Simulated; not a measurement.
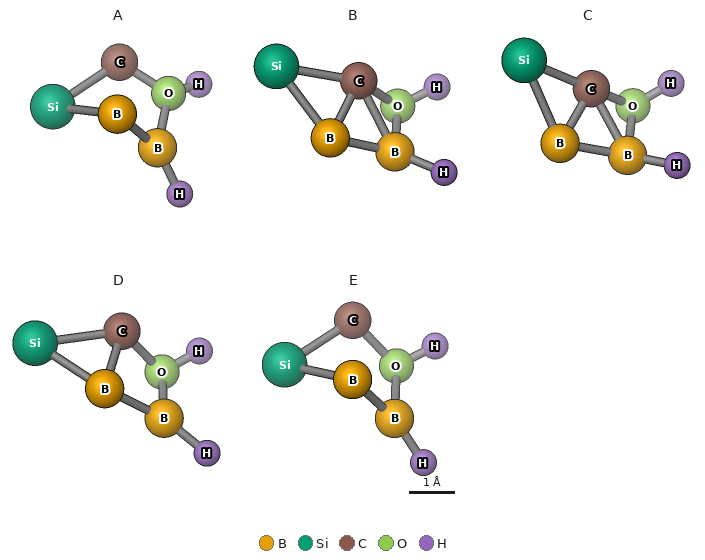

5 geometries from one relaxation of CH2B2OSi, in shuffled order. A ball-and-stick model, seen at a tilt.



Computed with RKS PBE-D4/def2-SVP. Settings: force threshold 0.03 eV/Å; at most 250 steps.

Question: Put them in the order of the run, from the start to the converged end.

Answer: A, E, D, B, C. They are steps 0, 4, 8, 11, 21, at +73.7 kcal/mol, +57.1 kcal/mol, +28.0 kcal/mol, +6.29 kcal/mol relative to the last. The largest moves after the best rigid fit, 1.22 Å, are those of B and Si atoms. By element the largest moves are B 1.22 Å, Si 1.21 Å, H 1.03 Å, C 0.71 Å, O 0.68 Å. Some distances before and after: B–Si 2.512 → 3.215 Å, B–C 2.140 → 1.518 Å, B–C 2.195 → 1.692 Å, C–O 1.303 → 1.503 Å. New bonds form, among them: B–C (2.14 → 1.52 Å). Bond angles that change, for instance: Si–C–O 114.6° → 158.0°, C–O–B 103.9° → 65.1°, Si–B–B 90.5° → 123.8°. The energy falls by 73.7 kcal/mol in 20 accepted moves (21 points after the start). Largest force component: 3.6 eV/Å at the start, 0.018 eV/Å at the end. The line search rejected the trial step at point 18 of the run, counted from 0.

Cost: the run behind this (7 atoms in its input) took 27 s on 2 threads of AMD EPYC 7R32. Command: `dft run in.yaml --threads 2 --pin off --events-out ev --progress --plain --max-ram 4352MiB`. The host was shared with other jobs. The program was a development build.
